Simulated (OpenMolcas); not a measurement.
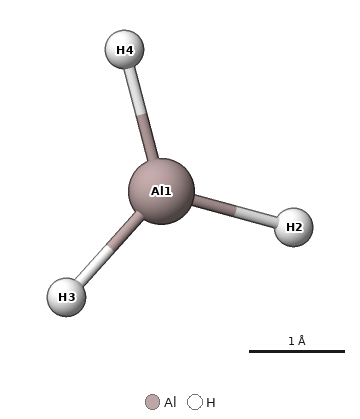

Fig. 1: The input geometry (ball-and-stick view, seen at a tilt; atoms are numbered from 1 in the order of the input). Sticks mark near contacts.

**Run report: AlH3, single-point calculation**

AlH3, multiplicity 3, computed with NEVPT2/3-21G (OpenMolcas 26.06).

The run did not end well. The geometry is that of the parent species in another charge or spin state. The geometry comes from this level: GFN2-xTB.

### Input
```
&gateway
  baslib
  $CurrDir
  coord
  4
  angstrom
  Al      -0.000010      -0.000020       0.000020
  H        1.552650      -0.030520       0.014610
  H       -0.749810       1.359840      -0.019120
  H       -0.802830      -1.329300       0.004480
  basis
  3-21G
  group
  NoSym

&seward

&rasscf
  fileorb
  $CurrDir/step2.RasOrb
  spin
  3
  nactel
  2 0 0
  inactive
  7
  ras2
  2
  orblisting
  Nothing
  orbappear
  Compact

&caspt2
  sc-nevpt2
  frozen
  5
```

Hardware: 1 thread of Arm Neoverse V1, 24 GiB of memory available, shared host.

Command:
```bash
export MOLCAS_MEM=1860
pymolcas step4.inp > step4.log
```

### Log
```
--- Start Module: gateway ---

                                              &GATEWAY

                       available to each process: 1.9 GB of memory, 1 thread

 Basis Set     1 Label: AL.3-21G
 Basis set is read from library:.
 basistype.tbl is not found

 Basis Set     2 Label: H.3-21G
 Basis set is read from library:.
 basistype.tbl is not found

++    Symmetry information:
      ---------------------

                    Character Table for C1

                             E
                    a        1  x, y, xy, Rz, z, xz, Ry, yz, Rx, I
--

++    Basis set information:
      ----------------------

      Basis set label: AL.3-21G.........

      Electronic valence basis set:
      ------------------
      Associated Effective Charge  13.000000 au
      Associated Actual Charge     13.000000 au
      Nuclear Model: Point charge

      Shell  nPrim  nBasis  Cartesian Spherical Contaminant
         s       9       4        X
         p       6       3        X

      Basis set label: H.3-21G.........

      Electronic valence basis set:
      ------------------
      Associated Effective Charge   1.000000 au
      Associated Actual Charge      1.000000 au
      Nuclear Model: Point charge

      Shell  nPrim  nBasis  Cartesian Spherical Contaminant
         s       3       2        X
--

++    Molecular structure info:
      -------------------------

                    ************************************************
                    **** Cartesian Coordinates / bohr, angstrom ****
                    ************************************************

     Center  Label                x              y              z                     x              y              z
        1      AL1             -0.000019      -0.000038       0.000038             -0.000010      -0.000020       0.000020
        2      H2               2.934083      -0.057674       0.027609              1.552650      -0.030520       0.014610
        3      H3              -1.416936       2.569725      -0.036132             -0.749810       1.359840      -0.019120
        4      H4              -1.517129      -2.512013       0.008466             -0.802830      -1.329300       0.004480

                    ***************************************
                    *    InterNuclear Distances / bohr    *
                    ***************************************

               1 AL1           2 H2            3 H3            4 H4
    1 AL1      0.000000
    2 H2       2.934798        0.000000
    3 H3       2.934730        5.083174        0.000000
    4 H4       2.934572        5.083054        5.082921        0.000000

                    *******************************************
                    *    InterNuclear Distances / angstrom    *
                    *******************************************

               1 AL1           2 H2            3 H3            4 H4
    1 AL1      0.000000
    2 H2       1.553028        0.000000
    3 H3       1.552992        2.689900        0.000000
    4 H4       1.552909        2.689836        2.689766        0.000000

                    **************************************
                    *    Valence Bond Angles / degree    *
                    **************************************
                          Atom centers                 Phi
                      2 H2       1 AL1      3 H3       120.00
                      2 H2       1 AL1      4 H4       120.00
                      3 H3       1 AL1      4 H4       120.00
--

            Nuclear Potential Energy             13.87945964 au

--- Stop Module: gateway /rc=_RC_ALL_IS_WELL_ ---

--- Start Module: seward ---

                                              &SEWARD

                       available to each process: 1.9 GB of memory, 1 thread

               SEWARD will generate:
                  Multipole Moment integrals up to order  2
                  Kinetic Energy integrals
                  Nuclear Attraction integrals (point charge)
                  One-Electron Hamiltonian integrals
                  Velocity integrals
                  Orbital angular momentum around ( -0.0000  -0.0000   0.0000 )
                  Velocity quadrupole around ( -0.0000  -0.0000   0.0000 )
                  Two-Electron Repulsion integrals

                   Integrals are discarded if absolute value <: 1.00E-14
                   Integral cutoff threshold is set to       <: 1.00E-16

            Nuclear Potential Energy             13.87945964 au

      Basis set specifications :
      Symmetry species         a
      Basis functions           19

--- Stop Module: seward /rc=_RC_ALL_IS_WELL_ ---

--- Start Module: rasscf ---

                                              &RASSCF

                       available to each process: 1.9 GB of memory, 1 thread

      Header of the ONEINT file:
      --------------------------

      OrdInt status: non-squared

      Cartesian coordinates in angstrom:
      -----------------------------------------------------
      No.  Label        X            Y            Z
      -----------------------------------------------------
       1   AL1       -0.00001000  -0.00002000   0.00002000
       2   H2         1.55265000  -0.03052000   0.01461000
       3   H3        -0.74981000   1.35984000  -0.01912000
       4   H4        -0.80283000  -1.32930000   0.00448000
      -----------------------------------------------------
      Nuclear repulsion energy =   13.87945964

++    Wave function specifications:
      -----------------------------

      Number of closed shell electrons          14
      Number of electrons in active shells       2
      Max number of holes in RAS1 space          0
      Max nr of electrons in RAS3 space          0
      Number of inactive orbitals                7
      Number of active orbitals                  2
      Number of secondary orbitals              10
      Spin quantum number                      1.0
      State symmetry                             1
--

++    Orbital specifications:
      -----------------------

      Symmetry species                           1
                                                 a
      Frozen orbitals                            0
      Inactive orbitals                          7
      Active orbitals                            2
      RAS1 orbitals                              0
      RAS2 orbitals                              2
      RAS3 orbitals                              0
      Secondary orbitals                        10
      Deleted orbitals                           0
      Number of basis functions                 19
--

++    CI expansion specifications:
      ----------------------------

      Number of CSFs                             1
      Number of determinants                     1
      Number of root(s) required                 1
      Root chosen for geometry opt.              1
      CI root used                               1

      highest root included in the CI            1
      max. size of the explicit Hamiltonian      1
--

++    Optimization specifications:
      ----------------------------

      RASSCF algorithm: Conventional
      Maximum number of macro iterations       200
      Maximum number of SX iterations          100
      Threshold for RASSCF energy            1.000E-08
      Threshold for max MO rotation          1.000E-01
      Threshold for max BLB element          1.000E-04
      Level shift parameter                  5.000E-01
      Make Quasi-Newton update
--

      The MO-coefficients are taken from the file:
      step2.RasOrb
      Title: RASSCF average (pseudo-natural) orbitals

      Total molecular charge    0.00

      ************************************************************************************************************************
      *                                            Wave function control section                                             *
      ************************************************************************************************************************

                                         RASSCF iterations: Energy and convergence statistics
                                         ----------------------------------------------------

          iter iter root      energy       change     param      element    value   shift minimum  type update hh:mm:ss
 Nr of preliminary CI iterations:   1
        1   1    3    1  -242.09197786    0.00E+00  -2.61E-06    6  17 1 -3.49E-06   0.44   0.00    SX    NO    0:00:00
        2   1    2    1  -242.09197786   -3.17E-11  -1.17E-06    7  11 1  1.88E-06   0.44   0.00    SX    NO    0:00:00
        3   1    2    1  -242.09197786   -8.33E-12  -5.66E-07    7  11 1  1.16E-06   0.44   0.00    SX    NO    0:00:00
        4   1    2    1  -242.09197786   -2.61E-12   3.60E-07    7  11 1  7.20E-07   0.44   0.00    SX    NO    0:00:00
      Convergence after  4 iterations
        5   1    2    1  -242.09197786   -1.19E-12   3.60E-07    7  11 1  4.45E-07   0.44   0.00    SX    NO    0:00:00

      ************************************************************************************************************************
                                                      Wave function printout:
                       occupation of active orbitals, and spin coupling of open shells (u,d: Spin up or down)
      ************************************************************************************************************************

      Note: transformation to natural orbitals
      has been made, which may change the order of the CSFs.

      printout of CI-coefficients larger than  0.05 for root  1
      energy=    -242.091978
      conf/sym  11     Coeff  Weight
             1  uu   1.00000 1.00000

      Natural orbitals and occupation numbers for root  1
      sym 1:   1.000000   1.000000

      ************************************************************************************************************************
      *                                                    Final results                                                     *
      ************************************************************************************************************************

++    Final optimization conditions:
      ------------------------------

      Average CI energy                            -242.09197786
      RASSCF energy for state  1                   -242.09197786
      Super-CI energy                                -0.00000000
      RASSCF energy change                           -0.00000000
      Max change in MO coefficients              -4.953E-07
      Max non-diagonal density matrix element     3.597E-07
      Maximum BLB matrix element                  4.451E-07
      (orbital pair   7,  11 in symmetry   1)
      Norm of electronic gradient            6.215E-07
--

      Final state energy(ies):
      ------------------------

::    RASSCF root number  1 Total energy:   -242.09197786
      Von Neumann Entropy (Root   1) =  1.00000

      Mulliken population analysis for root number:  1
      -----------------------------------------------

++    Molecular charges:
      ------------------

      Mulliken charges per centre
      ---------------------------

                AL1     H2      H3      H4
      Total   12.8193  1.1449  0.8908  1.1449

      N-E      0.1807 -0.1449  0.1092 -0.1449

      Total electronic charge=   16.000000

      Total            charge=   -0.000000
--

      Expectation values of various properties for root number:  1
      -----------------------------------------------------------

++    Molecular properties:
      ---------------------

      Charge (e):
                      =   -0.0000
      Dipole Moment (debye):
      Origin of the operator (angstrom)=   -0.0000   -0.0000    0.0000
                   X= -1.4613E+00               Y=  2.6501E+00               Z= -3.7483E-02           Total=  3.0266E+00
      Quadrupole Moment (debye*angstrom):
      Origin of the operator (angstrom)=   -0.0000   -0.0000    0.0000
                  XX= -1.7959E+01              XY= -2.7039E+00              XZ=  4.4714E-02              YY= -1.4545E+01
                  YZ= -7.5498E-02              ZZ= -2.0166E+01
      In traceless form (debye*angstrom)
                  XX= -6.0280E-01              XY= -4.0558E+00              XZ=  6.7071E-02              YY=  4.5172E+00
                  YZ= -1.1325E-01              ZZ= -3.9144E+00
--

      Mulliken spin population analysis for root number:  1
      ---------------------------------------------------

++    Molecular charges:
      ------------------

      Mulliken spin population per centre
      ---------------------------

                AL1     H2      H3      H4
      Total    1.1059  0.0408  0.8125  0.0408

      Total electronic spin=    2.000000
--

      Average orbitals are written to the RASORB file
      Natural orbitals for root   1 are written to the RASORB.1 file
      Spin density orbitals for root   1 are written to the SPDORB.1 file

--- Stop Module: rasscf /rc=_RC_ALL_IS_WELL_ ---

--- Start Module: caspt2 ---

                                              &CASPT2

                       available to each process: 1.9 GB of memory, 1 thread

 ###############################################################################
 ###    WARNING: User changed nr of frozen orbitals.                         ###
 ###############################################################################

++    Wave function specifications:
      -----------------------------

      Number of closed shell electrons           4
      Number of electrons in active shells       2
      Max number of holes in RAS1 space          0
      Max number of electrons in RAS3 space      0
      Number of inactive orbitals                2
      Number of active orbitals                  2
      Number of secondary orbitals              10
      Spin quantum number                      1.0
      State symmetry                             1
      Number of CSFs                             1
      Number of CASSCF root(s) available         1
      NEVPT2 state passed to geometry opt.       1
      A file JOBMIX will be created
      This is a high spin open shell RHF reference function
--

++    Orbital specifications:
      -----------------------

      Symmetry species                           1
                                                 a
      Frozen orbitals                            5
      Inactive orbitals                          2
      Active orbitals                            2
      Secondary orbitals                        10
      Deleted orbitals                           0
      Number of basis functions                 19
--

++    NEVPT2 specifications:
      ----------------------

      Type of calculation                        SS-NEVPT2
      Internal contraction for energies          partially and strongly contracted
                                                 (PC-NEVPT2 and SC-NEVPT2)
      Denominator threshold for SC-NEVPT2        1.00E-09
      Fock operator                              state-specific
      0th-order Hamiltonian                      DYALL
      IPEA shift                                 0.00
      Real shift                                 0.00
      Imaginary shift                            0.00
      The input orbitals will be transformed to quasi-canonical
--

--------------------------------------------------------------------------------
 Estimated memory requirements:
  POLY3 :                   250042
  RHS:                      250835
  SIGMA :                   250880
  PRPCTL:                        0
 Available workspace:    232491907

++ NEVPT2 computation for group   1

********************************************************************************
 Multi-State initialization phase begins for group   1
--------------------------------------------------------------------------------
********************************************************************************
 Compute H0 matrices for state    1
--------------------------------------------------------------------------------
--------------------------------------------------------------------------------
 H0 matrices have been computed.

********************************************************************************
  NEVPT2 EQUATION SOLUTION
--------------------------------------------------------------------------------
 ###############################################################################
 ###    Location: AixRd                                                      ###
 ###    File: LUCIEX                                                         ###
 ###    Premature abort while reading buffer from disk                       ###
 ###    End of file reached                                                  ###
 ###############################################################################

--- Stop Module: caspt2 /rc=-6 ---

.########################.
.# Non-zero return code #.
.########################.

    Timing: Wall=1.49 User=1.15 System=0.34
```

### Outcome

```tsv
quantity	value
outcome	ended with an error
basis functions	19
wall time	1.7 s
peak memory	0.37 GiB
```

The run ended with an error.
